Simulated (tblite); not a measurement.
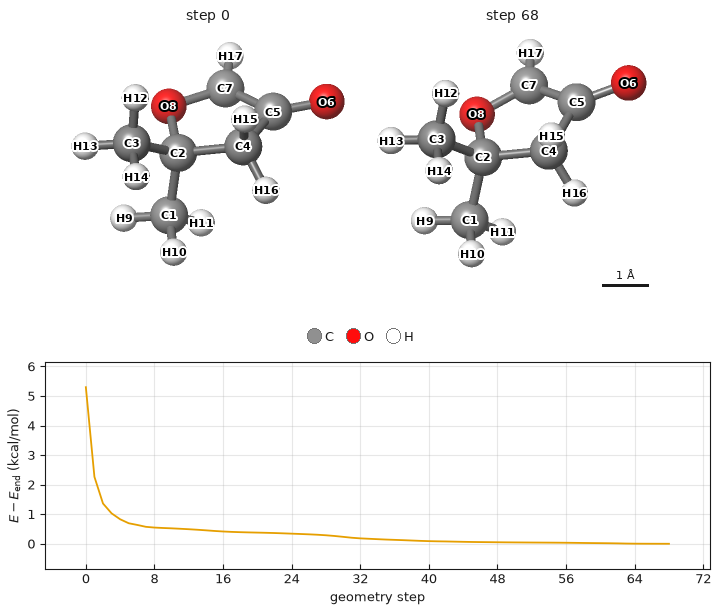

First and last geometry of a relaxation of C6H9O2 (multiplicity 2), with the history of the run. The picture is a ball-and-stick view, seen from a free direction.

All numbers below come from tblite, GFN2-xTB geometry optimisation, gas phase. 

> Read the history and describe the run.

It converged. O6 moves most after the best rigid fit: 0.49 Å. Largest moves by element: O 0.49 Å, H 0.38 Å, C 0.22 Å. Near-neighbour distances that change, for instance: C4–C5 1.473 → 1.532 Å, C5–C7 1.463 → 1.415 Å, C7–O8 1.361 → 1.327 Å, C2–C4 1.549 → 1.533 Å. Bond angles that change, for instance: C2–O8–C7 105.6° → 110.2°, O6–C5–C7 124.6° → 128.7°, H12–C3–H13 105.3° → 108.6°. Over 68 geometry steps the energy falls by 5.30 kcal/mol. The run took 0.31 s on 1 thread of Arm Neoverse V2 (shared host).

| step | E − E(0), kcal/mol |
| --- | --- |
| 0 | 0.00 |
| 1 | -3.03 |
| 2 | -3.94 |
| 3 | -4.27 |
| 4 | -4.47 |
| 5 | -4.60 |
| 6 | -4.66 |
| 7 | -4.72 |
| 8 | -4.75 |
| 9 | -4.76 |
| 10 | -4.78 |
| 13 | -4.82 |
| 16 | -4.88 |
| 19 | -4.91 |
| 22 | -4.93 |
| 25 | -4.97 |
| 28 | -5.01 |
| 31 | -5.09 |
| 34 | -5.14 |
| 37 | -5.18 |
| 41 | -5.22 |
| 44 | -5.23 |
| 47 | -5.24 |
| 50 | -5.25 |
| 53 | -5.26 |
| 56 | -5.26 |
| 59 | -5.27 |
| 62 | -5.28 |
| 65 | -5.30 |
| 68 | -5.30 |
